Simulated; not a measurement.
# C2H7AlN2: molecular dynamics, part 2 of 2

The plan is to follow the molecule's vibrations and see whether its bonds hold. The start is relaxed first. Runs: 40 steps of 3 fs under a Langevin thermostat at 300 K; 250 steps of 0.5 fs under a Langevin thermostat, set from 300 K to 10 K by a schedule. SMILES of the start: C[N]1C[NH][AlH]1.

RKS PBE-D4/STO-3G. Earlier steps stand in the parts before.

## Step 6: The log goes on: dynamics from the start

The log, continued (excerpt; [...] marks lines left out):

```text
md step    74: t =    37.00 fs  T =   303.2 K (target 282.3 K)  F+E_penalty+E_count = -11610.39542184 eV  E_kin = 0.470297 eV  (19 SCF iters, 3 dispersion substeps)
[...]
md step    97: t =    48.50 fs  T =   223.8 K (target 246.8 K)  F+E_penalty+E_count = -11610.32415797 eV  E_kin = 0.347164 eV  (21 SCF iters, 3 dispersion substeps)
[...]
md step   120: t =    60.00 fs  T =   239.9 K (target 211.3 K)  F+E_penalty+E_count = -11610.43782830 eV  E_kin = 0.372075 eV  (19 SCF iters, 3 dispersion substeps)
[...]
md step   143: t =    71.50 fs  T =   212.3 K (target 175.8 K)  F+E_penalty+E_count = -11610.51979126 eV  E_kin = 0.329229 eV  (19 SCF iters, 3 dispersion substeps)
[...]
md step   164: t =    82.00 fs  T =   139.0 K (target 143.4 K)  F+E_penalty+E_count = -11610.43757414 eV  E_kin = 0.215636 eV  (20 SCF iters)
md step   165: t =    82.50 fs  T =   150.1 K (target 141.9 K)  F+E_penalty+E_count = -11610.44266429 eV  E_kin = 0.232761 eV  (20 SCF iters)
```

## Step 7: The log goes on: dynamics from the start

The log, continued (excerpt; [...] marks lines left out):

```text
md step   166: t =    83.00 fs  T =   138.2 K (target 140.3 K)  F+E_penalty+E_count = -11610.44151192 eV  E_kin = 0.214328 eV  (20 SCF iters)
[...]
md step   187: t =    93.50 fs  T =   120.1 K (target 108.0 K)  F+E_penalty+E_count = -11610.51795784 eV  E_kin = 0.186263 eV  (20 SCF iters)
[...]
md step   208: t =   104.00 fs  T =   130.3 K (target 75.6 K)  F+E_penalty+E_count = -11610.65768613 eV  E_kin = 0.202088 eV  (19 SCF iters)
[...]
md step   229: t =   114.50 fs  T =    80.0 K (target 43.2 K)  F+E_penalty+E_count = -11610.64126038 eV  E_kin = 0.124108 eV  (13 SCF iters)
[...]
md step   249: t =   124.50 fs  T =    55.4 K (target 12.3 K)  F+E_penalty+E_count = -11610.66939938 eV  E_kin = 0.085933 eV  (14 SCF iters)
[...]
md step   250: t =   125.00 fs  T =    47.1 K (target 10.8 K)  F+E_penalty+E_count = -11610.65991315 eV  E_kin = 0.073038 eV  (14 SCF iters)
[...]
Atom 4 at     1.354227     0.762539    -0.138220 Å, force    -0.140481     0.564742     0.078878 eV/Å
Atom 5 at    -1.141687    -0.917803    -1.687064 Å, force    -0.211631    -0.136301    -0.392146 eV/Å
Atom 6 at    -2.378228    -0.214304    -0.606595 Å, force    -0.614539    -0.206196     0.268923 eV/Å
Atom 7 at    -1.489277     0.850525    -1.689564 Å, force     0.017142     0.637150    -0.567040 eV/Å
Atom 8 at    -0.091066    -2.035455     0.179706 Å, force     0.120644     0.409390     0.070115 eV/Å
Atom 9 at    -0.317361    -1.135121     1.756092 Å, force     0.594473    -0.024809    -0.704146 eV/Å
Atom 10 at     2.090541    -0.931753     1.657564 Å, force     0.366599    -0.127987     0.599561 eV/Å
Atom 11 at     2.050569     2.052180    -0.524418 Å, force     0.002954    -0.247125    -0.051436 eV/Å
Dipole moment:     0.123604     0.110920    -0.051238 e Å
Checks for a lower state left out: stability, starts, cluster_reference, orbital_swaps, neighbouring_geometries, increment
```

Run time: 7.1 min. Hardware: 1 thread of Arm Neoverse V1, shared host; peak memory 0.084 GiB.

## Step 8: The trajectory

The trajectory, every 13 steps (energies from step 0):

| time (fs) | T (K) | potential energy change (meV/atom) |
| --- | --- | --- |
| 0.0 | 275 | 0.0 |
| 6.5 | 167 | 20.5 |
| 13.0 | 284 | 18.6 |
| 19.5 | 206 | 27.3 |
| 26.0 | 307 | 18.8 |
| 32.5 | 255 | 31.1 |
| 39.0 | 328 | 32.7 |
| 45.5 | 305 | 33.2 |
| 52.0 | 335 | 28.6 |
| 58.5 | 210 | 33.2 |
| 65.0 | 220 | 22.0 |
| 71.5 | 212 | 21.5 |
| 78.0 | 201 | 25.2 |
| 84.5 | 108 | 28.8 |
| 91.0 | 128 | 23.0 |
| 97.5 | 118 | 17.6 |
| 104.0 | 130 | 10.0 |
| 110.5 | 67 | 12.1 |
| 117.0 | 66 | 11.6 |
| 123.5 | 68 | 7.7 |
| 125.0 | 47 | 9.9 |

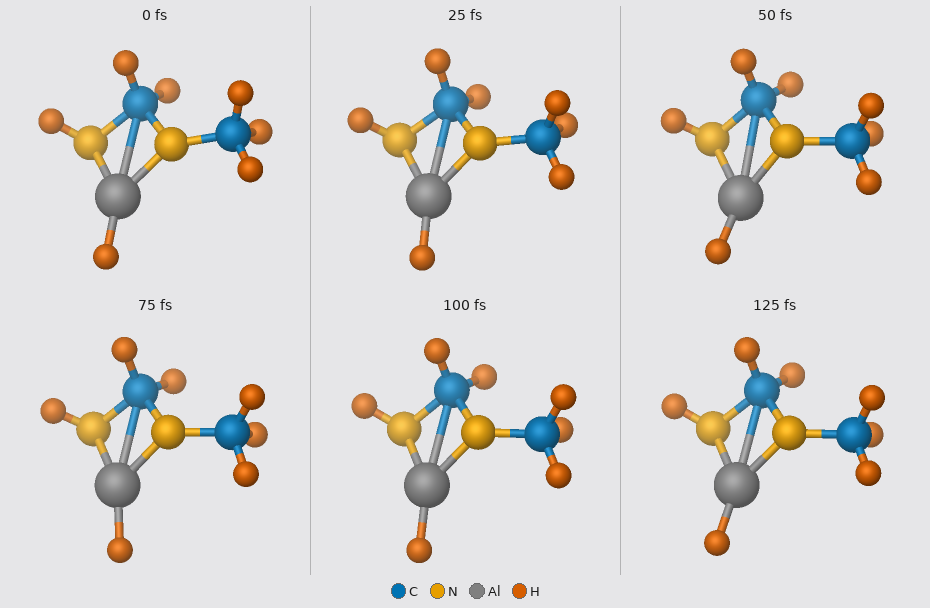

The system at six times, viewed from a chosen angle. Sticks join atoms within a bonding distance in each frame.

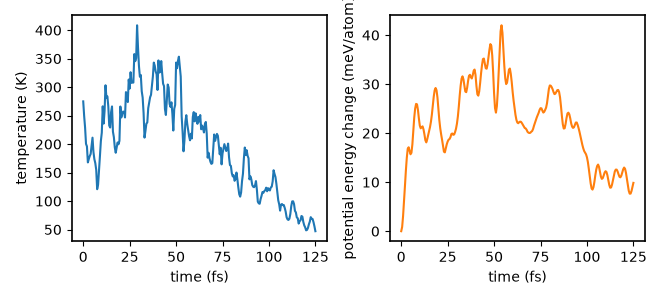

Traces against time; each panel has its own scale.

## Step 9: Positions and forces

Positions (Å) and forces (eV/Å):

```xyz
12
time_fs=15.5 T=266 dE=0.2549
C    -1.499    0.161   -0.848   -1.057   -0.328    0.097
N    -0.259    0.369   -0.062   -0.897   -0.539   -0.218
C     0.284   -0.848    0.646    0.180    0.757    1.812
N     1.764   -0.429    0.769    0.511   -0.157   -0.297
Al    1.327    1.064   -0.130    0.094    0.111   -0.035
H    -1.479   -0.788   -1.450   -0.058   -0.182    0.604
H    -2.446    0.163   -0.182    1.073   -0.078   -0.933
H    -1.627    0.915   -1.651    0.032    0.635    0.359
H     0.081   -1.758    0.062    0.335   -0.782   -0.578
H    -0.134   -1.055    1.675   -0.222    0.203   -0.199
H     2.091   -0.328    1.787   -0.557   -0.395   -0.308
H     1.790    2.247   -0.861    0.566    0.754   -0.304
12
time_fs=31.0 T=321 dE=0.3049
C    -1.455    0.100   -0.935    0.126    1.911    0.873
N    -0.315    0.362   -0.004    0.250   -0.498   -0.358
C     0.247   -0.864    0.699    0.694   -1.496   -0.723
N     1.761   -0.499    0.735   -0.351   -0.409    0.851
Al    1.330    0.963   -0.173    0.789    1.268   -0.351
H    -1.357   -0.893   -1.402   -0.326   -0.217   -0.585
H    -2.383    0.196   -0.337   -0.554   -0.654   -0.117
H    -1.509    0.976   -1.639    0.121   -0.899   -0.226
H     0.135   -1.861    0.071   -0.176    1.526    0.937
H    -0.220   -1.036    1.698    0.055   -0.128    0.229
H     2.118   -0.409    1.746   -0.356   -0.260   -0.472
H     2.118    2.166   -0.662   -0.274   -0.144   -0.059
12
time_fs=47.0 T=265 dE=0.4261
C    -1.428    0.084   -0.938   -1.535   -0.183    0.831
N    -0.318    0.317    0.060   -1.191    0.075   -0.647
C     0.247   -0.930    0.777   -1.434    1.901    1.283
N     1.685   -0.592    0.738    1.040    0.548   -0.652
Al    1.320    0.919   -0.221    1.061    0.622    0.981
H    -1.295   -0.896   -1.439    0.088   -0.087   -0.506
H    -2.509    0.026   -0.514    1.511    0.159    0.050
H    -1.485    0.909   -1.682    0.351   -0.147   -0.049
H    -0.054   -1.806    0.236   -0.233   -1.861   -1.094
H    -0.228   -1.034    1.811    0.585    0.123   -0.467
H     2.087   -0.528    1.703    0.222   -0.180    0.478
H     2.044    2.289   -0.421   -0.466   -0.970   -0.209
12
time_fs=62.5 T=240 dE=0.2662
C    -1.415    0.059   -0.959   -0.423   -1.119    1.524
N    -0.335    0.251    0.077    0.060    0.139   -0.999
C     0.165   -0.984    0.782    1.256   -0.643    0.288
N     1.724   -0.679    0.737   -0.471    0.018    0.740
Al    1.342    0.864   -0.179   -0.453   -0.128    0.514
H    -1.289   -0.869   -1.574    0.246    0.426   -0.263
H    -2.407   -0.081   -0.464   -0.009    0.128   -0.002
H    -1.481    0.969   -1.548    0.008    0.540   -0.838
H    -0.089   -1.998    0.280    0.234    1.170    0.265
H    -0.158   -1.075    1.864   -0.148    0.102   -0.387
H     2.070   -0.601    1.773   -0.281   -0.097   -1.028
H     1.895    2.157   -0.791   -0.020   -0.536    0.186
12
time_fs=78.0 T=201 dE=0.3025
C    -1.409    0.011   -0.964   -0.849    1.429   -0.479
N    -0.308    0.234    0.011   -0.678   -0.502   -0.010
C     0.204   -0.993    0.741   -0.317    0.252   -0.247
N     1.699   -0.755    0.706    0.561    0.658    0.096
Al    1.336    0.819   -0.121    0.409    0.012   -0.553
H    -1.318   -0.818   -1.689    0.585   -0.763    0.086
H    -2.450   -0.117   -0.522    0.779    0.311    0.004
H    -1.409    0.919   -1.634   -0.429   -0.289    0.529
H    -0.058   -1.854    0.119   -0.184   -1.155   -0.259
H    -0.243   -1.138    1.741   -0.083   -0.093    0.651
H     2.110   -0.749    1.687   -0.154   -0.176    0.106
H     1.897    1.808   -1.091    0.359    0.316    0.076
12
time_fs=94.0 T=99 dE=0.2660
C    -1.361    0.005   -1.020    0.038   -1.666    0.063
N    -0.317    0.209    0.008    0.255    0.795   -0.429
C     0.169   -1.038    0.717   -0.375   -0.032    0.914
N     1.680   -0.744    0.694   -0.422   -0.336    0.236
Al    1.345    0.808   -0.129   -0.084   -0.451   -0.120
H    -1.141   -0.940   -1.581   -0.256   -0.006   -0.072
H    -2.338   -0.146   -0.538   -0.730    0.018    0.039
H    -1.468    0.772   -1.792    0.249    0.921   -0.007
H    -0.115   -1.987    0.147    0.237    0.484    0.376
H    -0.289   -1.104    1.783    0.627   -0.236   -1.048
H     2.097   -0.908    1.652    0.139   -0.009    0.110
H     2.035    1.742   -1.052    0.323    0.518   -0.061
12
time_fs=109.5 T=72 dE=0.1433
C    -1.374   -0.059   -1.050   -0.685    1.915    0.123
N    -0.332    0.210   -0.002    0.129   -0.153   -0.207
C     0.182   -1.037    0.715    0.484    0.141   -1.049
N     1.669   -0.757    0.705    0.271    0.479   -0.319
Al    1.367    0.791   -0.151   -0.245   -0.229    0.178
H    -1.178   -0.932   -1.714   -0.053   -0.140    0.066
H    -2.412   -0.124   -0.604    0.554   -0.523   -0.149
H    -1.440    0.879   -1.685    0.204   -0.802    0.165
H    -0.082   -1.929    0.099   -0.064   -0.425    0.151
H    -0.181   -1.181    1.737   -0.660   -0.106    0.891
H     2.107   -0.900    1.653    0.043   -0.066    0.130
H     2.086    1.999   -0.701    0.022   -0.092    0.020
12
time_fs=125.0 T=47 dE=0.1183
C    -1.398   -0.036   -1.065    0.929   -0.507    0.846
N    -0.338    0.192   -0.019    0.196   -0.182   -0.258
C     0.164   -1.065    0.713   -0.374    0.055    0.479
N     1.668   -0.752    0.724   -0.886   -0.235   -0.370
Al    1.354    0.762   -0.138   -0.141    0.565    0.079
H    -1.142   -0.918   -1.687   -0.212   -0.136   -0.392
H    -2.378   -0.214   -0.607   -0.615   -0.206    0.269
H    -1.489    0.851   -1.690    0.017    0.637   -0.567
H    -0.091   -2.035    0.180    0.121    0.409    0.070
H    -0.317   -1.135    1.756    0.595   -0.025   -0.704
H     2.091   -0.932    1.658    0.367   -0.128    0.600
H     2.051    2.052   -0.524    0.003   -0.247   -0.051
```

On run 2: The set-point goes from 300 to 10 K in 125 fs, and the last tenth of the run averages 66 K. Such a rate, of order 10^15 K/s, is far beyond any furnace or quench, and the atoms lag the set-point. The bonding pattern survives the run.

## Step 10: Summary of results

What follows sums up all 2 parts.

| quantity | value |
| --- | --- |
| relaxation of the start | 13 moves, 1.345 eV lower |
| run 1: length | 40 steps of 3 fs |
| run 1: temperature, first and last step | 275 and 7779 K |
| run 1: temperature, second half | mean 11043 K, from 655 to 56240 K |
| run 1: potential energy, second half | +2054 meV/atom from this run's first step |
| run 1: bonds formed or broken | 6 |
| run 2: length | 250 steps of 0.5 fs |
| run 2: temperature, first and last step | 275 and 47 K |
| run 2: temperature, second half | mean 132 K, from 47 to 251 K |
| run 2: potential energy, second half | +18 meV/atom from this run's first step |
| run 2: bonds formed or broken | 0 |

What this shows: Mean temperatures of the second halves: none that means anything (unstable run), 132 K. Bonds changed in run 1 (an artefact of the unstable or too long step). A run of 125 fs with 12 atoms shows the motion but fixes no equilibrium value. The nuclei move classically, without zero-point motion, which matters most for hydrogen. The basis is very small, so the numbers are rough.
